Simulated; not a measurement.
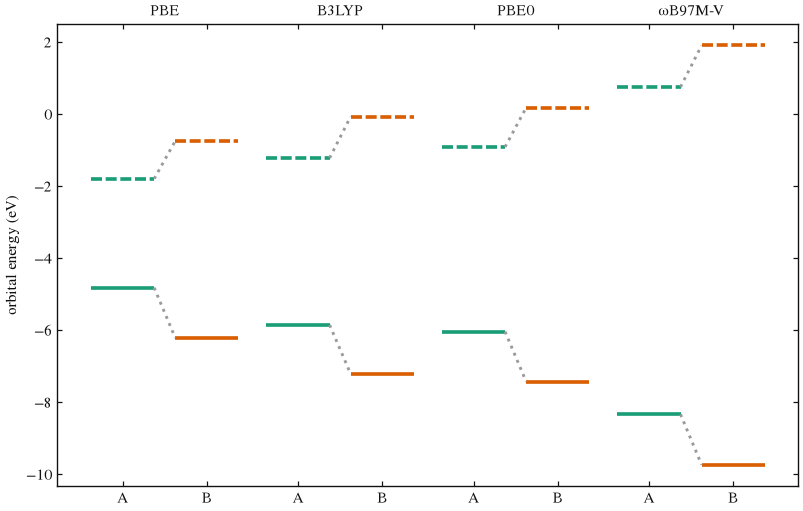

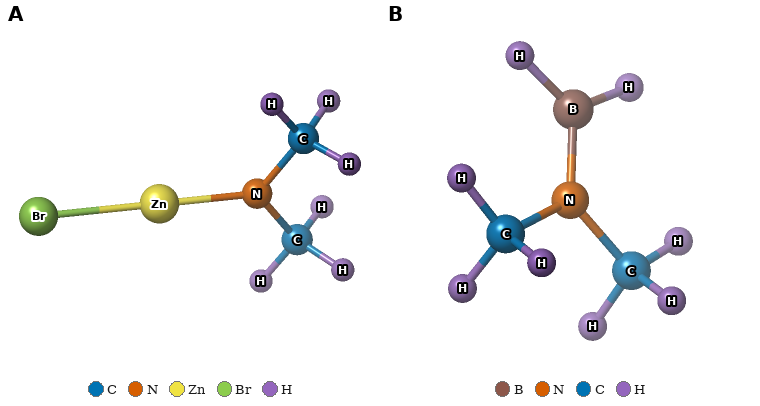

One change: A, C₂H₆BrNZn (SMILES C[N](C)[Zn][Br]), becomes B, C₂H₈BN (SMILES BN(C)C). ZnBr (bound through Zn) on N is replaced by BH₂. HOMO (solid) and LUMO (dashed) computed in def2-TZVPP at PBE0-D4/def2-TZVP geometries, both minima by their frequencies, gas phase. Empty levels above zero depend strongly on the basis.

Q: What does the change do to HOMO and LUMO?

A: PBE: the HOMO falls by 1.39 eV, the LUMO rises by 1.05 eV, and the separation goes from 3.02 to 5.46 eV. B3LYP: the HOMO falls by 1.36 eV, the LUMO rises by 1.15 eV, and the separation goes from 4.64 to 7.15 eV. PBE0: the HOMO falls by 1.39 eV, the LUMO rises by 1.09 eV, and the separation goes from 5.13 to 7.60 eV. ωB97M-V: the HOMO falls by 1.40 eV, the LUMO rises by 1.15 eV, and the separation goes from 9.09 to 11.64 eV.

Q: Do the functionals agree on the effect?

A: They agree on the direction for both levels; the HOMO shift lies between −1.40 and −1.36 eV and the LUMO shift between 1.05 and 1.15 eV, while the separations themselves differ by up to 6.2 eV between functionals.

Caveats: one conformer of each flexible molecule.
